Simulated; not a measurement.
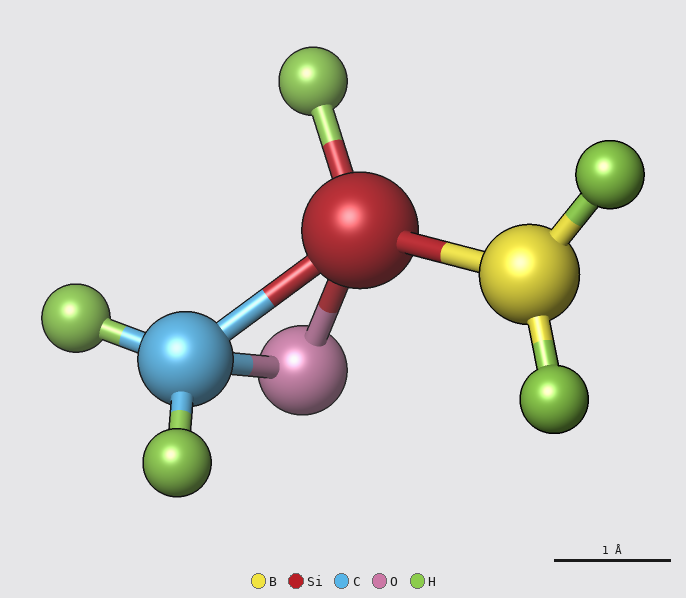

Starting geometry of the run.

The calculation was set up as follows.

```yaml
crystal:
  periodic: [false, false, false]
  atoms:
    - {symbol: B, position_ang: [-0.442680, 1.761820, -0.111170]}
    - {symbol: Si, position_ang: [0.502120, 0.173230, 0.402920]}
    - {symbol: C, position_ang: [0.017220, -1.488010, -0.312930]}
    - {symbol: O, position_ang: [-0.389000, -1.102640, 1.001980]}
    - {symbol: H, position_ang: [-1.542720, 1.732830, -0.507350]}
    - {symbol: H, position_ang: [0.087270, 2.804260, -0.071770]}
    - {symbol: H, position_ang: [1.874480, 0.041330, 0.901080]}
    - {symbol: H, position_ang: [-0.816940, -1.605930, -0.990240]}
    - {symbol: H, position_ang: [0.710250, -2.316880, -0.312520]}
basis:
  gaussian: {orbitals: def2-TZVP}
hamiltonian: {xc: pbe0, dispersion: d4}
relax: {f_tol: 0.005, max_steps: 200}
```

It was started with:

```sh
dft run in.yaml --threads 2 --pin off --events-out ev --progress --plain --max-ram 4352MiB
```

Result (its end):

```
mean field -11711.56347516 eV, -430.3920193294 hartree, gradient 1.1e-5 eV, S^2 0.000000; 1 other end points of the search recorded, 0 dependent functions left out
the calculation of the forces begins
reference -11711.56350823 eV, -430.3920205447 hartree; 19, 19 occupied and 141, 141 virtual orbitals, 988 factors
Total energy: -11711.69537605 eV, -430.3968665975 hartree
Atom 0 at    -0.425278     1.741952    -0.110609 Å, force    -0.000652     0.003109     0.000018 eV/Å
Atom 1 at     0.496447     0.101550     0.487073 Å, force     0.000744    -0.001163     0.002309 eV/Å
Atom 2 at     0.005397    -1.465846    -0.335128 Å, force     0.000463     0.000392     0.000770 eV/Å
Atom 3 at    -0.426655    -1.206996     1.009675 Å, force    -0.000012    -0.000483    -0.001442 eV/Å
Atom 4 at    -1.612898     1.736280    -0.232192 Å, force    -0.000217    -0.000506    -0.000069 eV/Å
Atom 5 at     0.182998     2.718690    -0.432453 Å, force     0.000506    -0.000824    -0.000034 eV/Å
Atom 6 at     1.845014     0.150642     1.100939 Å, force    -0.001055     0.000574    -0.001796 eV/Å
Atom 7 at    -0.801943    -1.508219    -1.063331 Å, force     0.000669     0.000071     0.000205 eV/Å
Atom 8 at     0.736917    -2.268043    -0.423974 Å, force    -0.000444    -0.001170     0.000040 eV/Å
Dipole moment:     0.166908     0.193255    -0.206546 e Å
```

Run time: the PBE0-D4/def2-TZVP relaxation behind this (9 atoms in its input) took 32 s of wall time on 2 threads of Arm Neoverse V2. The host was shared, and the program was a development build.
